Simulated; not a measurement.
# SnGe: vibrational heat capacity

SnGe in the hexagonal space group P6₃/mmc, a = 4.115 Å and c = 6.530 Å. The phonons behind the curve were computed with PBEsol by density-functional perturbation theory on 3 × 3 × 2 wavevectors, at the computed lattice constants.

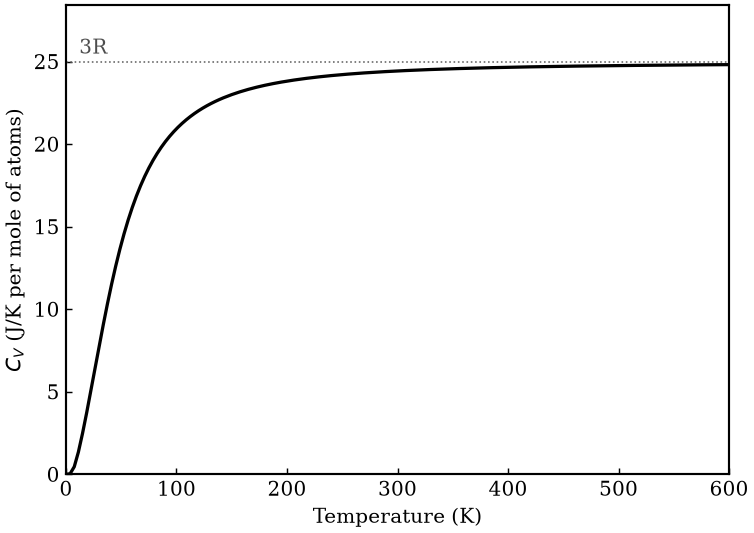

At 300 K the heat capacity is 24.4 J/K per mole of atoms, 98 % of the classical 3R = 24.9. Half of 3R is reached at 45 K and 90 % at 131 K. The highest phonon frequency is 159 cm⁻¹, which corresponds to 229 K: far below that temperature the stiffest modes are hardly excited. All of this is harmonic, at constant volume.

This is a hypothetical crystal: its structure was drawn up for calculations, not measured.

Cost of the run (DFPT phonons, PBEsol, SnGe, 4 atoms, k-mesh 12×12×8, cutoff 420 eV, q-mesh 3×3×2): 14 min of wall time on 4 threads of AMD EPYC 7R13 (Zen 3), shared host.
